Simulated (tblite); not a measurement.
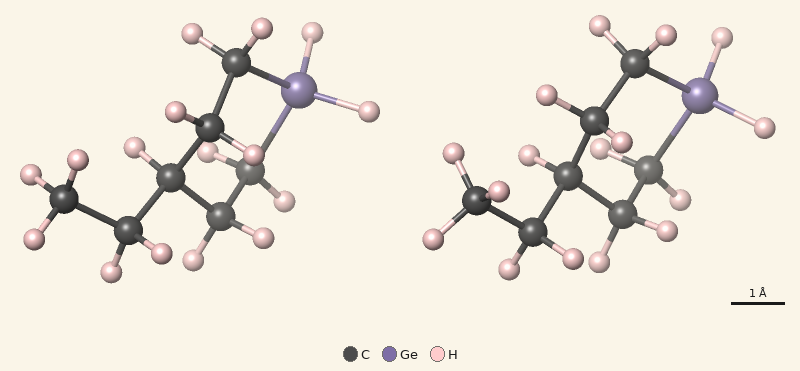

Two geometries of C$_{7}$H$_{16}$Ge, drawn at one scale. One is the start of a relaxation, the other its converged end. The picture is a ball-and-stick view, seen from a free direction.

All numbers below come from GFN2-xTB geometry optimisation, gas phase (tblite 0.8.0). 

### Which geometry has the lower energy?

The left one is the relaxed one. The atom that moves furthest after the best rigid fit is an H atom (0.84 Å). Largest moves by element: H 0.84 Å, C 0.35 Å, Ge 0.13 Å. Among the contacts that change: Ge–H 1.555 → 1.507 Å, C–H 1.139 → 1.092 Å, C–C 1.487 → 1.533 Å, C–Ge 1.936 → 1.973 Å. Among the angles between lasting bonds that change: C–C–Ge 102.5° → 109.6°, Ge–C–H 106.4° → 112.0°, H–C–H 112.4° → 106.9°. Among other motions, torsion angles change about C–C by about 30°. After 108 geometry steps the energy has fallen by 0.648 eV. The run took 0.76 s on 1 thread of Arm Neoverse V2 (shared host).
